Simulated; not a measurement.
Run report: CH₅ClZn, nudged elastic band

System: CH₅ClZn.
Method: RHF/def2-SVP.

It belongs to a series of runs on one base structure; here: band between the two ends. Figures and captions count atoms from 1; the log counts them from 0 in places.

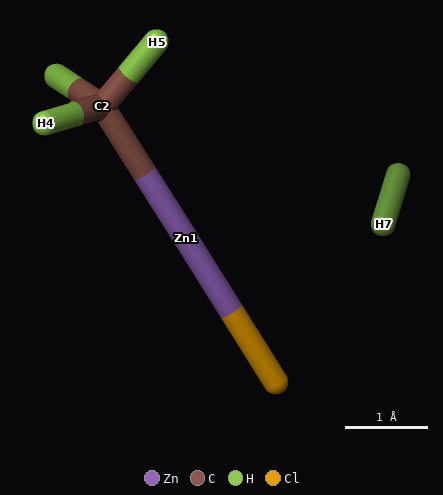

**Figure 1.** The input geometry (stick view, seen at a tilt; atoms are numbered from 1 in the order of the input). Sticks mark near contacts. Bond lengths as drawn: Cl–Zn 2.15 Å, C–H 1.09 Å, C–Zn 1.98 Å and H–H 0.75 Å.

**The input**
```yaml
crystal:
  periodic: [false, false, false]
  atoms:
    - { symbol: Zn, position_ang: [0.223818, -0.201957, 0.609615] }
    - { symbol: C, position_ang: [0.627706, -0.560688, 2.516869] }
    - { symbol: H, position_ang: [-0.248867, -0.959476, 3.032347] }
    - { symbol: H, position_ang: [1.436674, -1.288041, 2.614329] }
    - { symbol: H, position_ang: [0.932872, 0.354449, 3.029243] }
    - { symbol: Cl, position_ang: [-0.205142, 0.179031, -1.467361] }
    - { symbol: H, position_ang: [-2.36438, 2.097997, -0.226163] }
    - { symbol: H, position_ang: [-2.797681, 2.483087, 0.245621] }
basis:
  gaussian: { orbitals: def2-SVP }
hamiltonian:
  xc: hf
neb:
  order_check: false
  images: 9
  f_tol: 0.03
  max_iterations: 60
  final_atoms:
    - { symbol: Zn, position_ang: [-0.95758061, 0.85821866, -1.12816327] }
    - { symbol: C, position_ang: [0.00838122, -0.0152183, 2.76613326] }
    - { symbol: H, position_ang: [-0.32705017, -0.89801826, 3.30985721] }
    - { symbol: H, position_ang: [0.33301356, -0.3083377, 1.76782601] }
    - { symbol: H, position_ang: [0.84288902, 0.44180785, 3.29735237] }
    - { symbol: Cl, position_ang: [0.62244781, -0.5699066, -1.41991271] }
    - { symbol: H, position_ang: [-2.10476937, 1.895078, -0.93850503] }
    - { symbol: H, position_ang: [-0.81233146, 0.70077836, 2.69991216] }
  initial_path:
    images:
      - { positions_ang: [[0.223818, -0.201957, 0.609615], [0.627706, -0.560688, 2.516869], [-0.248867, -0.959476, 3.032347], [1.436674, -1.288041, 2.614329], [0.932872, 0.354449, 3.029243], [-0.205142, 0.179031, -1.467361], [-2.36438, 2.097997, -0.226163], [-2.797681, 2.483087, 0.245621]] }
      - { positions_ang: [[0.16092059, -0.14492618, 0.48136323], [0.51621649, -0.46143062, 2.47111544], [-0.3794974, -0.84732291, 2.96716115], [1.32135995, -1.18959373, 2.60324485], [0.81218946, 0.46973958, 2.96451153], [-0.21318969, 0.18824362, -1.6262458], [-2.16697741, 1.92075166, -0.03658386], [-2.446022, 2.16894057, 0.52993346]] }
      - { positions_ang: [[0.09802319, -0.08789535, 0.35311146], [0.40472699, -0.36217323, 2.42536189], [-0.51012781, -0.73516982, 2.9019753], [1.2060459, -1.09114646, 2.59216071], [0.69150692, 0.58503016, 2.89978005], [-0.22123738, 0.19745624, -1.7851306], [-1.96957481, 1.74350633, 0.15299528], [-2.09436301, 1.85479414, 0.81424592]] }
      - { positions_ang: [[0.03512578, -0.03086453, 0.2248597], [0.29323748, -0.26291585, 2.37960833], [-0.64075821, -0.62301673, 2.83678945], [1.09073186, -0.99269919, 2.58107656], [0.57082438, 0.70032074, 2.83504858], [-0.22928506, 0.20666886, -1.9440154], [-1.77217222, 1.56626099, 0.34257441], [-1.74270401, 1.54064771, 1.09855838]] }
      - { positions_ang: [[-0.02777162, 0.0261663, 0.09660793], [0.18174798, -0.16365847, 2.33385477], [-0.77138861, -0.51086364, 2.7716036], [0.97541781, -0.89425192, 2.56999241], [0.45014184, 0.81561132, 2.7703171], [-0.23733275, 0.21588149, -2.1029002], [-1.57476962, 1.38901565, 0.53215355], [-1.39104502, 1.22650128, 1.38287084]] }
      - { positions_ang: [[-0.09066903, 0.08319712, -0.03164384], [0.07025847, -0.06440109, 2.28810122], [-0.90201901, -0.39871055, 2.70641775], [0.86010376, -0.79580465, 2.55890827], [0.3294593, 0.9309019, 2.70558563], [-0.24538044, 0.22509411, -2.261785], [-1.37736703, 1.21177031, 0.72173269], [-1.03938602, 0.91235485, 1.6671833]] }
      - { positions_ang: [[-0.26405134, 0.23820143, -0.25094772], [0.05788302, -0.05456453, 2.38370762], [-0.78702525, -0.4985721, 2.82710564], [0.75468572, -0.69831126, 2.40069182], [0.43214524, 0.83308309, 2.82393897], [-0.07181479, 0.06609397, -2.09341054], [-1.5228475, 1.34843185, 0.38968515], [-0.99397511, 0.87003955, 1.87372907]] }
      - { positions_ang: [[-0.43743366, 0.39320574, -0.47025161], [0.04550757, -0.04472797, 2.47931403], [-0.67203148, -0.59843364, 2.94779353], [0.64926768, -0.60081787, 2.24247536], [0.53483119, 0.73526428, 2.94229232], [0.10175086, -0.09290618, -1.92503609], [-1.66832796, 1.48509339, 0.0576376], [-0.9485642, 0.82772425, 2.08027484]] }
      - { positions_ang: [[-0.61081597, 0.54821004, -0.6895555], [0.03313212, -0.03489141, 2.57492044], [-0.55703771, -0.69829518, 3.06848142], [0.54384964, -0.50332448, 2.08425891], [0.63751713, 0.63744547, 3.06064567], [0.27531651, -0.25190632, -1.75666163], [-1.81380843, 1.62175492, -0.27440994], [-0.90315328, 0.78540895, 2.28682061]] }
      - { positions_ang: [[-0.78419829, 0.70321435, -0.90885938], [0.02075667, -0.02505486, 2.67052685], [-0.44204394, -0.79815672, 3.18916932], [0.4384316, -0.40583109, 1.92604246], [0.74020307, 0.53962666, 3.17899902], [0.44888216, -0.41090646, -1.58828717], [-1.9592889, 1.75841646, -0.60645748], [-0.85774237, 0.74309366, 2.49336639]] }
      - { positions_ang: [[-0.95758061, 0.85821866, -1.12816327], [0.00838122, -0.0152183, 2.76613326], [-0.32705017, -0.89801826, 3.30985721], [0.33301356, -0.3083377, 1.76782601], [0.84288902, 0.44180785, 3.29735237], [0.62244781, -0.5699066, -1.41991271], [-2.10476937, 1.895078, -0.93850503], [-0.81233146, 0.70077836, 2.69991216]] }
```

Run on 1 thread of Arm Neoverse V1, 24 GiB of memory available, shared host.

Run as:
```bash
dft run input.yaml --threads 1 --pin off --max-ram 2048MiB --backend cpu --events-out ev --progress --plain --runs-dir out
```

**Output**
```
Engine: dft, aarch64-unknown-linux-gnu
Functional definition: HF
  exchange = exact_x
  correlation = 0
917 factors; integrals over basis functions are off by at most 2.7e-4 eV
mean field evaluation 1: about -61977.0543 eV, gradient 2.5e1 eV
mean field evaluation 2: about -61977.2335 eV, gradient 2.5e1 eV
mean field evaluation 4: about -61978.9774 eV, gradient 3.1e0 eV
mean field evaluation 8: about -61979.0004 eV, gradient 1.7e-4 eV
mean field -61979.00041863 eV, -2277.6862545093 hartree, gradient 4.2e-5 eV, S^2 0.000000; 0 other end points of the search recorded, 0 dependent functions left out
the calculation of the forces begins
reference -61979.00041863 eV, -2277.6862545093 hartree; 29, 29 occupied and 59, 59 virtual orbitals, 917 factors
916 factors; integrals over basis functions are off by at most 1.1e-3 eV
mean field evaluation 16: about -61979.6903 eV, gradient 1.1e0 eV
mean field -61979.69200552 eV, -2277.7116698589 hartree, gradient 7.5e-5 eV, S^2 0.000000; 0 other end points of the search recorded, 0 dependent functions left out
[... from here on the field's lines of each further geometry are left out, up to the last ...]
NEB iter   1: max|band force component| = 2.255e1 eV/Å  barrier→ = 8.9052 eV  barrier← = 9.5968 eV  Δτ_max = 0.2000 Å  (383 SCF iters)
NEB iter   2: max|band force component| = 6.124e0 eV/Å  barrier→ = 3.7231 eV  barrier← = 4.4147 eV  Δτ_max = 0.2000 Å  (312 SCF iters)
NEB iter   3: max|band force component| = 3.068e0 eV/Å  barrier→ = 1.8707 eV  barrier← = 2.5622 eV  Δτ_max = 0.2000 Å  (315 SCF iters)
NEB iter   4: max|band force component| = 1.050e0 eV/Å  barrier→ = 1.7050 eV  barrier← = 2.3966 eV  Δτ_max = 0.2000 Å  (312 SCF iters)
NEB iter   5: max|band force component| = 1.449e0 eV/Å  barrier→ = 1.5517 eV  barrier← = 2.2433 eV  CI = image 5  Δτ_max = 0.2000 Å  (300 SCF iters)
NEB iter   6: max|band force component| = 1.329e0 eV/Å  barrier→ = 2.0443 eV  barrier← = 2.7359 eV  CI = image 5  Δτ_max = 0.2000 Å  (304 SCF iters)
NEB iter   7: max|band force component| = 1.668e0 eV/Å  barrier→ = 2.7714 eV  barrier← = 3.4629 eV  CI = image 5  Δτ_max = 0.1002 Å  (310 SCF iters)
NEB iter   8: max|band force component| = 1.390e0 eV/Å  barrier→ = 2.5826 eV  barrier← = 3.2742 eV  CI = image 5  Δτ_max = 0.0984 Å  (292 SCF iters)
NEB iter   9: max|band force component| = 2.942e-1 eV/Å  barrier→ = 2.4594 eV  barrier← = 3.1510 eV  CI = image 5  Δτ_max = 0.0881 Å  (298 SCF iters)
NEB iter  10: max|band force component| = 3.016e-1 eV/Å  barrier→ = 2.4633 eV  barrier← = 3.1549 eV  CI = image 5  Δτ_max = 0.0446 Å  (287 SCF iters)
NEB iter  11: max|band force component| = 1.309e-1 eV/Å  barrier→ = 2.4510 eV  barrier← = 3.1425 eV  CI = image 5  Δτ_max = 0.0257 Å  (278 SCF iters)
the calculation of the forces begins
reference -61979.68692203 eV, -2277.7114830438 hartree; 29, 29 occupied and 59, 59 virtual orbitals, 922 factors
918 factors; integrals over basis functions are off by at most 1.1e-3 eV
mean field -61976.55306386 eV, -2277.5963158803 hartree, gradient 9.7e-6 eV, S^2 0.000000; 1 other end points of the search recorded, 0 dependent functions left out
the calculation of the forces begins
reference -61976.55306386 eV, -2277.5963158803 hartree; 29, 29 occupied and 59, 59 virtual orbitals, 918 factors
NEB iter  12: max|band force component| = 2.635e-2 eV/Å  barrier→ = 2.4474 eV  barrier← = 3.1389 eV  CI = image 5  Δτ_max = 0.0000 Å  (612 SCF iters)
```

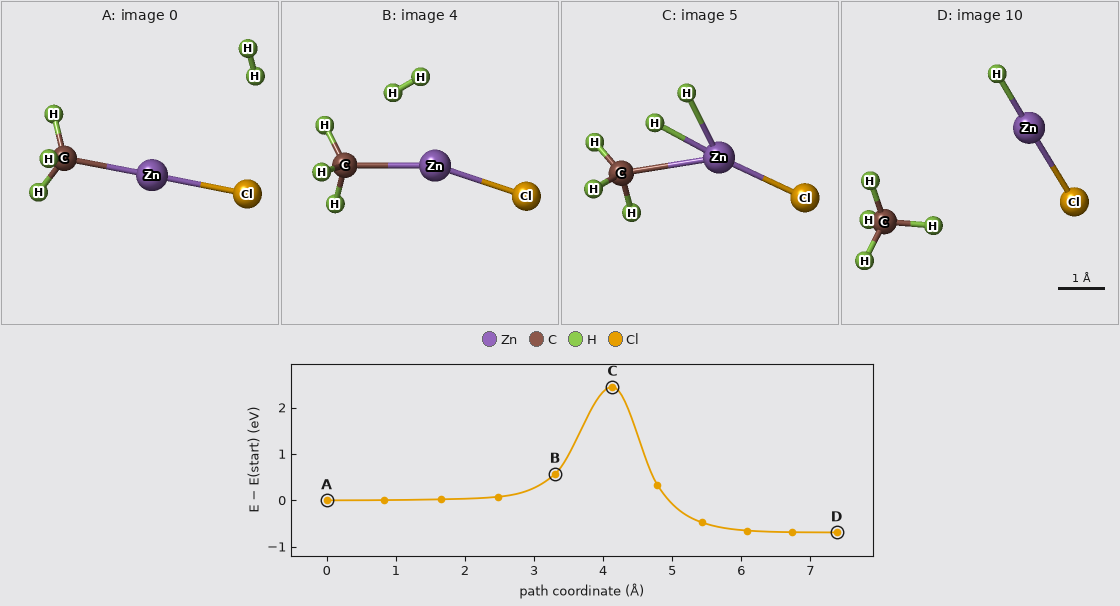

**Figure 2.** Images of the last band (counted from 0; ball-and-stick, seen at a tilt) above the energy along the path; the line is a cubic interpolation that uses the forces. The highest image is number 5, 2.447 eV above the start and 3.139 eV above the end (the climbing image); the end lies 0.692 eV below the start. The path is 7.38 Å long. The band converged in 12 iterations.

```
Total energy: -61976.55306386 eV, -2277.5963158803 hartree
Atom 0 at    -0.439370     0.392607     0.066033 Å, force     0.005293     0.005293     0.029471 eV/Å
Atom 1 at    -0.003890     0.006507     2.208397 Å, force     0.003100     0.017618     0.004189 eV/Å
Atom 2 at    -0.730852    -0.498024     2.850338 Å, force     0.009590     0.010049    -0.003066 eV/Å
Atom 3 at     0.750519    -0.740628     1.935228 Å, force    -0.000151    -0.010308    -0.004629 eV/Å
Atom 4 at     0.505102     0.780828     2.788457 Å, force    -0.005801    -0.013606    -0.006252 eV/Å
Atom 5 at     0.251386    -0.179392    -1.884303 Å, force    -0.004447     0.002877     0.007767 eV/Å
Atom 6 at    -1.681112     1.442801     0.861459 Å, force     0.009193    -0.004751     0.007425 eV/Å
Atom 7 at    -1.046782     0.899704     1.528892 Å, force    -0.016778    -0.007172    -0.034905 eV/Å
Dipole moment:    -0.118835     0.092489     0.540809 e Å
this run last wrote the band of iteration 12 to [file]
```

**The last band as extended XYZ (Å, eV, eV/Å)**
```
8
Properties=species:S:1:pos:R:3:forces:R:3 image=0 energy=-61979.00042
Zn    0.2238   -0.2020    0.6096   -0.0004   0.0003  -0.0003
C     0.6277   -0.5607    2.5169   -0.0015   0.0013   0.0015
H    -0.2489   -0.9595    3.0323   -0.0005  -0.0002   0.0006
H     1.4367   -1.2880    2.6143    0.0024  -0.0022  -0.0003
H     0.9329    0.3544    3.0292    0.0002   0.0005   0.0006
Cl   -0.2051    0.1790   -1.4674   -0.0001   0.0001  -0.0020
H    -2.3644    2.0980   -0.2262   -0.0025   0.0022   0.0033
H    -2.7977    2.4831    0.2456    0.0024  -0.0022  -0.0033
8
Properties=species:S:1:pos:R:3:forces:R:3 image=1 energy=-61978.99582
Zn    0.2063   -0.1827    0.4863    0.0001  -0.0001   0.0020
C     0.5036   -0.4496    2.4278    0.0019  -0.0017   0.0014
H    -0.4055   -0.8132    2.9122    0.0021  -0.0019   0.0020
H     1.2976   -1.1773    2.6093    0.0019  -0.0016  -0.0002
H     0.7889    0.4890    2.9085    0.0021  -0.0019   0.0019
Cl   -0.1230    0.1126   -1.6227   -0.0019   0.0016   0.0017
H    -2.1898    1.9379   -0.0058   -0.0013   0.0012  -0.0040
H    -2.4732    2.1877    0.6389   -0.0049   0.0043  -0.0048
8
Properties=species:S:1:pos:R:3:forces:R:3 image=2 energy=-61978.97868
Zn    0.2047   -0.1755    0.3604    0.0011  -0.0010   0.0039
C     0.3893   -0.3453    2.3263    0.0062  -0.0054   0.0035
H    -0.5545   -0.6664    2.7735    0.0057  -0.0051   0.0047
H     1.1567   -1.0731    2.5975    0.0052  -0.0044   0.0016
H     0.6616    0.6150    2.7709    0.0055  -0.0050   0.0046
Cl   -0.0139    0.0250   -1.7729   -0.0065   0.0055   0.0058
H    -2.1004    1.8451    0.2767   -0.0029   0.0031  -0.0123
H    -2.1385    1.8796    1.0221   -0.0143   0.0123  -0.0118
8
Properties=species:S:1:pos:R:3:forces:R:3 image=3 energy=-61978.92432
Zn    0.1597   -0.1325    0.2412    0.0554  -0.0485   0.0104
C     0.2744   -0.2400    2.2171    0.0301  -0.0275   0.0073
H    -0.6846   -0.5357    2.6507    0.0153  -0.0146  -0.0163
H     1.0231   -0.9717    2.5244    0.0267  -0.0210   0.0553
H     0.5509    0.7270    2.6456    0.0134  -0.0129  -0.0112
Cl    0.1067   -0.0738   -1.9092   -0.0260   0.0215  -0.0028
H    -2.0406    1.7724    0.6585   -0.0435   0.0402  -0.0334
H    -1.7846    1.5587    1.3262   -0.0715   0.0628  -0.0093
8
Properties=species:S:1:pos:R:3:forces:R:3 image=4 energy=-61978.42939
Zn   -0.1365    0.1302    0.1962    0.4833  -0.4192   0.2206
C     0.1386   -0.1193    2.1656    0.2413  -0.2113  -0.0737
H    -0.7305   -0.4877    2.7243    0.0279  -0.0081  -0.2182
H     0.9105   -0.8789    2.2115    0.2861  -0.2451   0.4357
H     0.5054    0.7714    2.6896    0.0212  -0.0368  -0.1736
Cl    0.1801   -0.1271   -1.9174   -0.1610   0.1390  -0.0721
H    -1.8310    1.5803    0.8743   -0.2702   0.2409   0.0407
H    -1.4318    1.2355    1.4104   -0.6286   0.5405  -0.1595
8
Properties=species:S:1:pos:R:3:forces:R:3 image=5 energy=-61976.55306
Zn   -0.4394    0.3926    0.0660    0.0053   0.0053   0.0295
C    -0.0039    0.0065    2.2084    0.0031   0.0176   0.0042
H    -0.7309   -0.4980    2.8503    0.0096   0.0100  -0.0031
H     0.7505   -0.7406    1.9352   -0.0002  -0.0103  -0.0046
H     0.5051    0.7808    2.7885   -0.0058  -0.0136  -0.0063
Cl    0.2514   -0.1794   -1.8843   -0.0044   0.0029   0.0078
H    -1.6811    1.4428    0.8615    0.0092  -0.0048   0.0074
H    -1.0468    0.8997    1.5289   -0.0168  -0.0072  -0.0349
8
Properties=species:S:1:pos:R:3:forces:R:3 image=6 energy=-61978.66290
Zn   -0.6333    0.5604   -0.1459   -0.8472   0.7267  -0.8317
C    -0.0618    0.0526    2.3222   -0.1837   0.1582   0.4511
H    -0.7227   -0.5224    2.9611    0.1158  -0.1550   0.4329
H     0.6420   -0.6489    1.8499   -0.3947   0.3477  -0.4289
H     0.5178    0.7769    2.8854    0.1218  -0.0661   0.3626
Cl    0.3532   -0.2644   -1.8611    0.2578  -0.2219   0.0485
H    -1.7169    1.4796    0.6144   -0.1765   0.1536  -0.8939
H    -0.7733    0.6705    1.7284    1.1068  -0.9433   0.8593
8
Properties=species:S:1:pos:R:3:forces:R:3 image=7 energy=-61979.47768
Zn   -0.8029    0.7129   -0.4793   -0.1698   0.1492  -0.2672
C    -0.0458    0.0337    2.4579    0.0241  -0.0211   0.1067
H    -0.6535   -0.5833    3.1159    0.0894  -0.0760   0.1266
H     0.5856   -0.6040    1.8369   -0.0331   0.0306  -0.0386
H     0.5773    0.7129    3.0355    0.0768  -0.0712   0.1198
Cl    0.4980   -0.3938   -1.7766    0.0755  -0.0678   0.0485
H    -1.8287    1.5895    0.3006   -0.1107   0.0961  -0.2231
H    -0.7250    0.6366    1.8636    0.0477  -0.0398   0.1274
8
Properties=species:S:1:pos:R:3:forces:R:3 image=8 energy=-61979.65168
Zn   -0.8731    0.7764   -0.7158   -0.0221   0.0192  -0.0362
C    -0.0317    0.0208    2.5556    0.0065  -0.0057   0.0177
H    -0.5601   -0.6757    3.2050    0.0225  -0.0209   0.0151
H     0.5163   -0.5353    1.7944   -0.0074   0.0102  -0.0132
H     0.6666    0.6141    3.1443    0.0206  -0.0193   0.0155
Cl    0.6035   -0.4967   -1.6173    0.0118  -0.0125   0.0204
H    -1.9582    1.7121   -0.1052   -0.0263   0.0236  -0.0624
H    -0.7583    0.6888    2.0935   -0.0056   0.0054   0.0430
8
Properties=species:S:1:pos:R:3:forces:R:3 image=9 energy=-61979.68692
Zn   -0.9104    0.8138   -0.9023   -0.0018   0.0025  -0.0050
C    -0.0166    0.0070    2.6471    0.0003  -0.0006   0.0024
H    -0.4411   -0.7955    3.2493    0.0039  -0.0038   0.0011
H     0.4281   -0.4137    1.7454   -0.0020   0.0032  -0.0015
H     0.7511    0.5251    3.2207    0.0035  -0.0033   0.0014
Cl    0.6390   -0.5641   -1.4692    0.0003  -0.0014   0.0035
H    -2.0391    1.8181   -0.5226   -0.0032   0.0027  -0.0110
H    -0.8060    0.7137    2.3861   -0.0008   0.0007   0.0092
8
Properties=species:S:1:pos:R:3:forces:R:3 image=10 energy=-61979.69201
Zn   -0.9576    0.8582   -1.1282    0.0032  -0.0029  -0.0008
C     0.0084   -0.0152    2.7661    0.0053  -0.0056  -0.0084
H    -0.3271   -0.8980    3.3099   -0.0018   0.0051  -0.0025
H     0.3330   -0.3083    1.7678   -0.0065   0.0062   0.0126
H     0.8429    0.4418    3.2974   -0.0043   0.0010  -0.0025
Cl    0.6224   -0.5699   -1.4199   -0.0056   0.0051   0.0015
H    -2.1048    1.8951   -0.9385    0.0019  -0.0018  -0.0017
H    -0.8123    0.7008    2.6999    0.0077  -0.0071   0.0020
```

**Key numbers**

```tsv
quantity	value
outcome	converged
highest image above the start	2.447 eV
highest image above the end	3.139 eV
wall time	3.5 min
peak memory	0.17 GiB
```

**Remarks**

Whether the highest image is a saddle point, and of what order, was not checked.
